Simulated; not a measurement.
Run report: CH₆O₂Si, single-point calculation

The run: single-point calculation of CH₆O₂Si. Method and program: BCCD(T)/cc-pVDZ, RHF.

The geometry comes from this level: PBE0-D4/def2-TZVP.

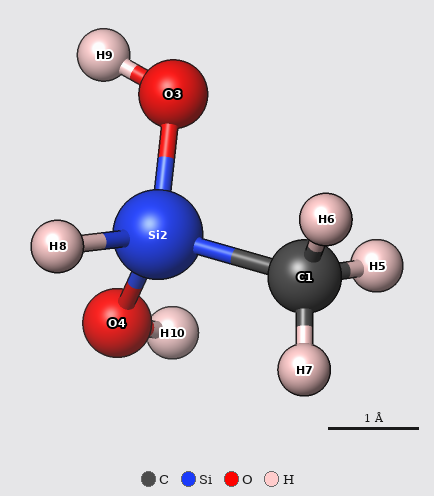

The input geometry (ball-and-stick view, seen at a tilt; atoms are numbered from 1 in the order of the input).

The input:
```yaml
crystal:
  periodic: [false, false, false]
  atoms:
    - {symbol: C, position_ang: [-1.293000, 0.347800, -0.146400]}
    - {symbol: Si, position_ang: [0.517500, 0.180000, 0.206800]}
    - {symbol: O, position_ang: [0.650400, -1.156000, 1.160800]}
    - {symbol: O, position_ang: [1.425000, 0.058500, -1.161600]}
    - {symbol: H, position_ang: [-1.681100, -0.549800, -0.635600]}
    - {symbol: H, position_ang: [-1.853400, 0.489100, 0.780800]}
    - {symbol: H, position_ang: [-1.484400, 1.203800, -0.797400]}
    - {symbol: H, position_ang: [1.088600, 1.369900, 0.884700]}
    - {symbol: H, position_ang: [1.521500, -1.366900, 1.499800]}
    - {symbol: H, position_ang: [1.192100, -0.627600, -1.788900]}
basis:
  gaussian: {orbitals: cc-pVDZ}
magnetization: {spin_polarized: false}
correlation: {method: bccd_t, frozen_orbitals: {C: 1, H: 0, O: 1, Si: 5}}
accuracy: high
scf: {omitted_lower_state_checks: [cluster_reference, increment]}
```

Run as:
```bash
dft run in.yaml --threads 1 --pin off --max-ram 3480MiB --events-out events.jsonl --progress --plain --runs-dir runs
```

The program's output:
```
Functional definition: HF
  name "HF"
  exchange = exact_x
  correlation = 0
these checks for a lower state are left out or cut short: cluster_reference, increment
2099 factors; integrals over basis functions are off by at most 3.5e-9 eV
mean field evaluation 1: about -13060.8284 eV, gradient 4.5e1 eV
mean field evaluation 2: about -13060.8987 eV, gradient 4.5e1 eV
mean field evaluation 4: about -13064.8639 eV, gradient 3.1e0 eV
mean field evaluation 8: about -13064.9011 eV, gradient 1.7e-1 eV
mean field -13064.90122782 eV, -480.1262644143 hartree, gradient 4.2e-8 eV, S^2 0.000000; 0 other end points of the search recorded, 0 dependent functions left out
8 core orbitals not correlated: weight in the atoms' cores, before any rotation towards them, 1.000 or more for the frozen orbitals, at most 0.000 for the correlated occupied ones
reference -13064.90122782 eV, -480.1262644143 hartree; 13, 13 occupied and 69, 69 virtual orbitals, 2099 factors
second order -16.89128057 eV of doubles, -0.00000000 eV of singles
cycle   1  -17.43488055 eV  change   -5.4e-1 eV  update   8.6e-2
cycle   2  -17.80137658 eV  change   -3.7e-1 eV  update   2.5e-2
cycle   3  -17.89382611 eV  change   -9.2e-2 eV  update   1.3e-2
cycle   4  -17.88922691 eV  change    4.6e-3 eV  update   2.9e-3
cycle   5  -17.88770335 eV  change    1.5e-3 eV  update   1.1e-3
cycle   6  -17.88771398 eV  change   -1.1e-5 eV  update   3.1e-4
cycle   7  -17.88755404 eV  change    1.6e-4 eV  update   9.4e-5
cycle   8  -17.88750508 eV  change    4.9e-5 eV  update   3.0e-5
cycle   9  -17.88750150 eV  change    3.6e-6 eV  update   1.0e-5
cycle  10  -17.88750073 eV  change    7.7e-7 eV  update   3.1e-6
cycle  11  -17.88750134 eV  change   -6.1e-7 eV  update   1.0e-6
cycle  12  -17.88750265 eV  change   -1.3e-6 eV  update   3.5e-7
cycle  13  -17.88750293 eV  change   -2.8e-7 eV  update   1.3e-7
cycle  14  -17.88750312 eV  change   -1.8e-7 eV  update   5.7e-8
cycle  15  -17.88750312 eV  change   -6.4e-9 eV  update   3.0e-8
cycle  16  -17.88750292 eV  change    2.0e-7 eV  update   1.1e-7
cycle  17  -17.88750290 eV  change    2.1e-8 eV  update   2.3e-8
cycle  18  -17.88750289 eV  change    3.9e-9 eV  update   5.9e-9
cycle  19  -17.88750289 eV  change    3.1e-9 eV  update   2.2e-9
perturbative correction -0.42580441 eV, -0.0156480233 hartree
Total energy: -13083.21453512 eV, -480.7992660442 hartree
Checks for a lower state left out: cluster_reference, increment
```

Key numbers:

- outcome: converged
- total energy: −480.799266 hartree
- SCF energy: −480.126264 hartree
- MP2 energy: −480.747008 hartree
- correlation energy: −0.673002 hartree
- (T) correction: −0.015648 hartree
- basis functions: 90
- T1 diagnostic: 0.010
- SCF solution under orbital rotations: stable
- hardware: 1 thread of Arm Neoverse V2, 24 GiB of memory available, shared host
- wall time: 35 s
- peak memory: 0.77 GiB
